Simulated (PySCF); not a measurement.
# Geometry relaxation of C₂H₃F₂ (charge +1) (part 1 of 2)

C₂H₃F₂, charge +1, computed with HF/3-21G, RHF (PySCF 2.14.0).

The atoms were displaced at random from an optimised geometry. The geometry is that of the parent species in another charge or spin state. Figures and captions count atoms from 1; the log counts them from 0 in places.

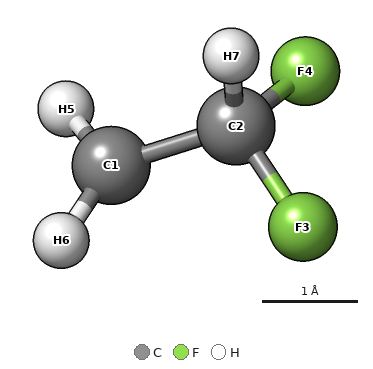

Fig. 1: The structure as given in the input (ball-and-stick view, seen at a tilt; atoms are numbered from 1 in the order of the input). Bond lengths as drawn: C–C 1.47 Å, C–F 1.33 to 1.35 Å and C–H 1.07 to 1.10 Å.

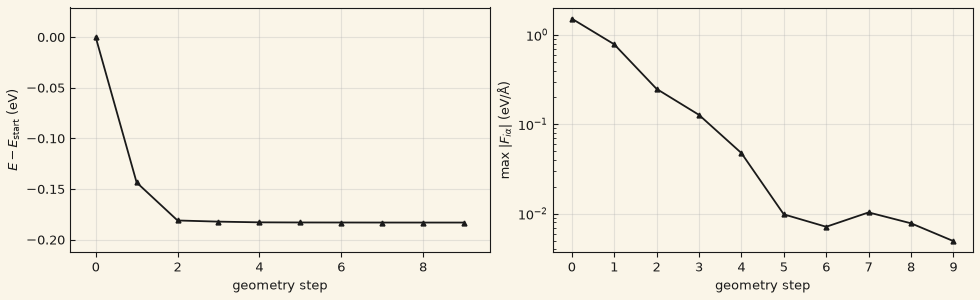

Fig. 2: Progress of the relaxation, step by step (steps are counted from 0).

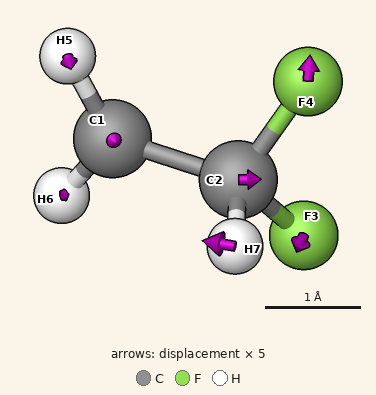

Fig. 3: The starting structure with the displacements as pink arrows, magnified 5 times (ball-and-stick view, seen at a tilt). The two geometries are laid on each other by the best rigid fit. Over 9 geometry steps the energy falls by 0.183 eV. Largest force component: 1.5 eV/Å at the start, 0.0049 eV/Å at the end. H7 moves most after the best rigid fit: 0.075 Å. Largest moves by element: H 0.075 Å, F 0.058 Å, C 0.051 Å. Distances before and after: C1–C2 1.467 → 1.497 Å, C2–F4 1.333 → 1.354 Å, C1–H5 1.098 → 1.078 Å, C2–H7 1.104 → 1.088 Å. Among the angles that change: C1–C2–H7 113.7° → 105.8°, F3–C2–F4 106.6° → 111.7°, F4–C2–H7 105.7° → 110.6°. (Atoms are counted from 1 in the order of the input.)

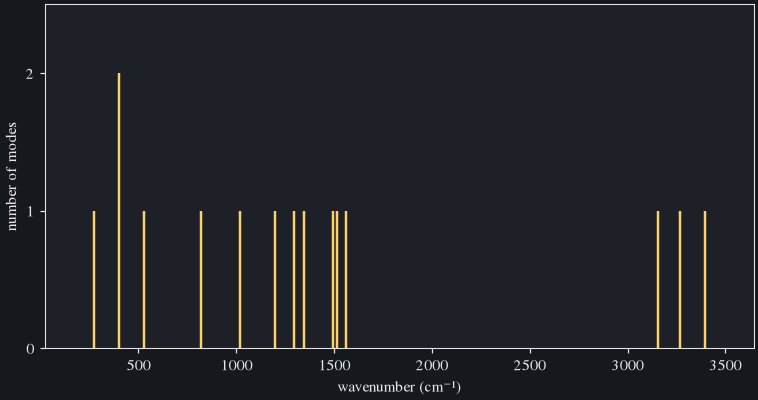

Fig. 4: Harmonic vibrational wavenumbers from the force constants; neighbouring modes closer than 14 cm⁻¹ are counted in one stick. 15 modes from 271 to 3397 cm⁻¹, none imaginary.

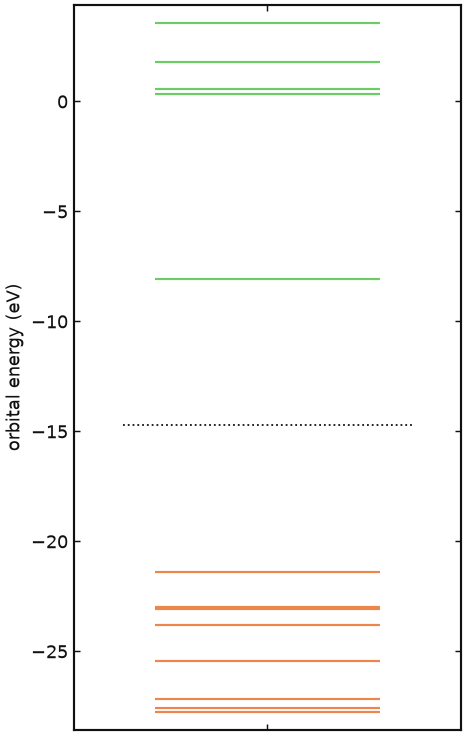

Fig. 5: Orbital energies near the frontier; the dotted line parts filled from empty levels, and levels within 0.02 eV of each other stand side by side. Highest filled −21.39 eV, lowest empty −8.06 eV, 13.33 eV apart.

These pictures come from the run below.

## The input (calc.py)
```python
import numpy
from pyscf import gto, symm
from pyscf.hessian import thermo
from pyscf.geomopt.geometric_solver import kernel as optimise

molecule = gto.Mole()
molecule.atom = 'input.xyz'
molecule.charge = 1
molecule.basis = '3-21g'
molecule.verbose = 3
molecule.max_memory = 1860
molecule.build()

myscf = molecule.RHF()
myscf.conv_tol = 1e-10
myscf = myscf.newton()
converged, mol_eq = optimise(myscf, maxsteps=80)
print('converged:', converged)
print(mol_eq.tostring())

myscf.reset(mol_eq)
molecule = mol_eq
myscf.kernel()
e_final = myscf.e_tot
print(f'total energy: {e_final:.8f} hartree')
hess = myscf.Hessian().kernel()
modes = thermo.harmonic_analysis(molecule, hess)
print('frequencies (1/cm)', numpy.round(modes['freq_wavenumber'], 1))
symm.geom.TOLERANCE = 1e-3  # for the symmetry number
th = thermo.thermo(myscf, modes['freq_au'], 298.15, 101325)
thermo.dump_thermo(molecule, th)
```

## File input.xyz
```
7
C2H3F2
C     -0.461288     0.745400    -0.018378
C      0.341632    -0.482841    -0.004428
F      0.467668    -0.957595     1.249520
F     -0.232458    -1.449391    -0.720710
H     -1.049398     0.984101    -0.914780
H     -0.369726     1.446045     0.778723
H      1.352825    -0.357633    -0.429367
```

Command:
```bash
OMP_NUM_THREADS=1 python calc.py
```

## Output
```
#|     Arguments passed to driver run_optimizer():      |#
customengine              <pyscf.geomopt.geometric_solver.PySCFEngine object>
maxiter                   80
----------------------------------------------------------
Custom engine selected.
Bonds will be generated from interatomic distances less than 1.20 times sum of covalent radii
21 internal coordinates being used (instead of 21 Cartesians)
Internal coordinate system (atoms numbered from 1):
Distance 1-2
Distance 1-5
Distance 1-6
Distance 2-3
Distance 2-4
Distance 2-7
Angle 2-1-6
Angle 5-1-6
Angle 1-2-3
Angle 1-2-4
Angle 1-2-7
Angle 3-2-4
Angle 3-2-7
Angle 4-2-7
Out-of-Plane 1-2-5-6
Dihedral 5-1-2-3
Dihedral 5-1-2-4
Dihedral 5-1-2-7
Dihedral 6-1-2-3
Dihedral 6-1-2-4
Dihedral 6-1-2-7
Translation-X 1-7
Translation-Y 1-7
Translation-Z 1-7
Rotation-A 1-7
Rotation-B 1-7
Rotation-C 1-7
<class 'geometric.internal.Distance'> : 6
<class 'geometric.internal.Angle'> : 8
<class 'geometric.internal.OutOfPlane'> : 1
<class 'geometric.internal.Dihedral'> : 6
<class 'geometric.internal.TranslationX'> : 1
<class 'geometric.internal.TranslationY'> : 1
<class 'geometric.internal.TranslationZ'> : 1
<class 'geometric.internal.RotationA'> : 1
<class 'geometric.internal.RotationB'> : 1
<class 'geometric.internal.RotationC'> : 1
> ===== Optimization Info: ====
> Job type: Energy minimization
> Maximum number of optimization cycles: 80
> Initial / maximum trust radius (Angstrom): 0.100 / 0.300
> Convergence Criteria:
> Will converge when all 5 criteria are reached:
>  |Delta-E| < 1.00e-06
>  RMS-Grad  < 3.00e-04
>  Max-Grad  < 4.50e-04
>  RMS-Disp  < 1.20e-03
>  Max-Disp  < 1.80e-03
> === End Optimization Info ===

Geometry optimization cycle 1
Cartesian coordinates (Angstrom)
 Atom        New coordinates             dX        dY        dZ
   C  -0.461288   0.745400  -0.018378    0.000000  0.000000  0.000000
   C   0.341632  -0.482841  -0.004428    0.000000  0.000000  0.000000
   F   0.467668  -0.957595   1.249520    0.000000  0.000000  0.000000
   F  -0.232458  -1.449391  -0.720710    0.000000  0.000000  0.000000
   H  -1.049398   0.984101  -0.914780    0.000000  0.000000  0.000000
   H  -0.369726   1.446045   0.778723    0.000000  0.000000  0.000000
   H   1.352825  -0.357633  -0.429367    0.000000  0.000000  0.000000

WARN: Mole.unit (angstrom) is changed to Bohr

converged SCF energy = -274.446397703113
--------------- SecondOrderRHF_Scanner gradients ---------------
         x                y                z
0 C    -0.0005633756    -0.0113114036     0.0266112757
1 C    -0.0296431767     0.0293474950    -0.0035061574
2 F    -0.0022060202    -0.0089104957    -0.0218049332
3 F     0.0225477970     0.0124028399     0.0251692248
4 H    -0.0042229426     0.0036574846    -0.0134145670
5 H     0.0025292586    -0.0048820391    -0.0087716991
6 H     0.0115584593    -0.0203038812    -0.0042831438
----------------------------------------------
cycle 1: E = -274.446397703  dE = -274.446  norm(grad) = 0.0729841
Step    0 : Gradient = 2.759e-02/4.186e-02 (rms/max) Energy = -274.4463977031
Hessian Eigenvalues: 2.30000e-02 2.65857e-02 5.00000e-02 ... 3.78378e-01 5.57246e-01 5.88054e-01

Geometry optimization cycle 2
Cartesian coordinates (Angstrom)
 Atom        New coordinates             dX        dY        dZ
   C  -0.412415   0.726812  -0.052150    0.048873 -0.018588 -0.033772
   C   0.347803  -0.543338  -0.002903    0.006171 -0.060497  0.001525
   F   0.469442  -0.906966   1.305278    0.001774  0.050629  0.055758
   F  -0.288359  -1.466180  -0.776646   -0.055901 -0.016789 -0.055936
   H  -1.030566   0.971488  -0.898731    0.018832 -0.012613  0.016049
   H  -0.351073   1.408299   0.781696    0.018653 -0.037746  0.002973
   H   1.314421  -0.262030  -0.415964   -0.038404  0.095603  0.013403
converged SCF energy = -274.451669295559
--------------- SecondOrderRHF_Scanner gradients ---------------
         x                y                z
0 C     0.0153084728    -0.0031376918    -0.0077585735
1 C     0.0020838610    -0.0052704437     0.0005009489
2 F     0.0007726950     0.0044783332     0.0100377806
3 F    -0.0078845237    -0.0026899986    -0.0092599297
4 H    -0.0031815124    -0.0003869217     0.0035687159
5 H    -0.0034630100    -0.0011354867     0.0017488749
6 H    -0.0036359826     0.0081422093     0.0011621830
----------------------------------------------
cycle 2: E = -274.451669296  dE = -0.00527159  norm(grad) = 0.0270838
Step    1 : Displace = 6.880e-02/1.039e-01 (rms/max) Trust = 1.000e-01 (=) Grad = 1.024e-02/1.745e-02 (rms/max) E (change) = -274.4516692956 (-5.272e-03) Quality = 0.580
Hessian Eigenvalues: 2.29987e-02 2.82149e-02 5.00000e-02 ... 3.78318e-01 5.63405e-01 6.10858e-01

Geometry optimization cycle 3
Cartesian coordinates (Angstrom)
 Atom        New coordinates             dX        dY        dZ
   C  -0.441175   0.735881  -0.033092   -0.028760  0.009068  0.019059
   C   0.344606  -0.529715  -0.001687   -0.003197  0.013623  0.001216
   F   0.479238  -0.935631   1.287261    0.009796 -0.028665 -0.018017
   F  -0.273222  -1.466318  -0.763201    0.015137 -0.000138  0.013445
   H  -1.022643   0.970327  -0.908799    0.007923 -0.001161 -0.010068
   H  -0.358344   1.439863   0.779827   -0.007271  0.031564 -0.001870
   H   1.320794  -0.286321  -0.419728    0.006372 -0.024291 -0.003765
converged SCF energy = -274.453047617787
--------------- SecondOrderRHF_Scanner gradients ---------------
         x                y                z
0 C    -0.0004394516    -0.0019426620     0.0014985577
1 C    -0.0021954485     0.0048533775    -0.0028191426
2 F     0.0009361909    -0.0003146686     0.0029175420
3 F    -0.0006603195    -0.0021900017    -0.0021126873
4 H     0.0009871388    -0.0006019498     0.0001204053
5 H     0.0004020043     0.0009889486     0.0000031752
6 H     0.0009698856    -0.0007930440     0.0003921497
----------------------------------------------
cycle 3: E = -274.453047618  dE = -0.00137832  norm(grad) = 0.00811991
Step    2 : Displace = 2.669e-02/3.563e-02 (rms/max) Trust = 1.000e-01 (=) Grad = 3.069e-03/6.027e-03 (rms/max) E (change) = -274.4530476178 (-1.378e-03) Quality = 0.948
Hessian Eigenvalues: 2.29784e-02 2.98589e-02 5.00000e-02 ... 3.77471e-01 5.50790e-01 5.83080e-01

Geometry optimization cycle 4
Cartesian coordinates (Angstrom)
 Atom        New coordinates             dX        dY        dZ
   C  -0.439539   0.736194  -0.040861    0.001636  0.000314 -0.007770
   C   0.349107  -0.530963   0.000202    0.004501 -0.001249  0.001889
   F   0.476840  -0.936660   1.286706   -0.002399 -0.001030 -0.000555
   F  -0.270552  -1.467190  -0.754832    0.002670 -0.000872  0.008369
   H  -1.030248   0.983099  -0.908462   -0.007605  0.012772  0.000337
   H  -0.359449   1.431003   0.778933   -0.001105 -0.008860 -0.000894
   H   1.323095  -0.287396  -0.421105    0.002301 -0.001076 -0.001376
converged SCF energy = -274.453090050977
--------------- SecondOrderRHF_Scanner gradients ---------------
         x                y                z
0 C     0.0007442504    -0.0019616343    -0.0015483333
1 C    -0.0010459392     0.0024849978     0.0004586585
2 F     0.0002039955    -0.0012374927     0.0007411790
3 F     0.0003902498     0.0003434928     0.0004762791
4 H    -0.0006785480     0.0009618989     0.0003338356
5 H     0.0000580900    -0.0002306970    -0.0002078482
6 H     0.0003279016    -0.0003605654    -0.0002537706
----------------------------------------------
cycle 4: E = -274.453090051  dE = -4.24332e-05  norm(grad) = 0.00433557
Step    3 : Displace = 8.311e-03/1.489e-02 (rms/max) Trust = 1.414e-01 (+) Grad = 1.639e-03/2.735e-03 (rms/max) E (change) = -274.4530900510 (-4.243e-05) Quality = 0.581
Hessian Eigenvalues: 2.23698e-02 2.94690e-02 5.00000e-02 ... 3.88047e-01 5.11727e-01 6.10025e-01

Geometry optimization cycle 5
Cartesian coordinates (Angstrom)
 Atom        New coordinates             dX        dY        dZ
   C  -0.438067   0.738032  -0.036889    0.001472  0.001838  0.003972
   C   0.349519  -0.532340  -0.000636    0.000412 -0.001377 -0.000838
   F   0.477087  -0.935987   1.284892    0.000247  0.000673 -0.001813
   F  -0.274510  -1.465645  -0.755088   -0.003959  0.001545 -0.000256
   H  -1.023574   0.974899  -0.910701    0.006674 -0.008200 -0.002239
   H  -0.362556   1.434267   0.782218   -0.003108  0.003264  0.003285
   H   1.321356  -0.285140  -0.423216   -0.001739  0.002257 -0.002111
converged SCF energy = -274.453115573067
--------------- SecondOrderRHF_Scanner gradients ---------------
         x                y                z
0 C     0.0009292712    -0.0001360210     0.0003992665
1 C    -0.0003306473    -0.0000323636    -0.0002236042
2 F    -0.0004078534     0.0000045713    -0.0004709613
3 F     0.0001897869     0.0002038660     0.0004967845
4 H    -0.0002265018    -0.0002862235    -0.0001443365
5 H    -0.0000274178    -0.0000763688    -0.0000468924
6 H    -0.0001266378     0.0003225396    -0.0000102566
----------------------------------------------
cycle 5: E = -274.453115573  dE = -2.55221e-05  norm(grad) = 0.00148236
Step    4 : Displace = 5.431e-03/1.080e-02 (rms/max) Trust = 1.414e-01 (=) Grad = 5.603e-04/1.021e-03 (rms/max) E (change) = -274.4531155731 (-2.552e-05) Quality = 0.851
Hessian Eigenvalues: 2.15060e-02 2.97279e-02 5.00000e-02 ... 4.03699e-01 5.35884e-01 5.95616e-01

Geometry optimization cycle 6
Cartesian coordinates (Angstrom)
 Atom        New coordinates             dX        dY        dZ
   C  -0.439731   0.737811  -0.037056   -0.001664 -0.000221 -0.000167
   C   0.349290  -0.532993  -0.000406   -0.000229 -0.000653  0.000231
   F   0.479522  -0.935061   1.285738    0.002435  0.000926  0.000846
   F  -0.274519  -1.466574  -0.755653   -0.000008 -0.000929 -0.000565
   H  -1.022682   0.977791  -0.911314    0.000892  0.002891 -0.000614
   H  -0.363874   1.433805   0.782453   -0.001317 -0.000462  0.000235
   H   1.321248  -0.286692  -0.423183   -0.000108 -0.001553  0.000033
converged SCF energy = -274.453120277883
```

Timing: the PySCF run behind this (7 atoms in its input) took 6.9 s (wall time) on one thread of Intel Xeon Platinum 8488C (Sapphire Rapids). The host was shared with other jobs.
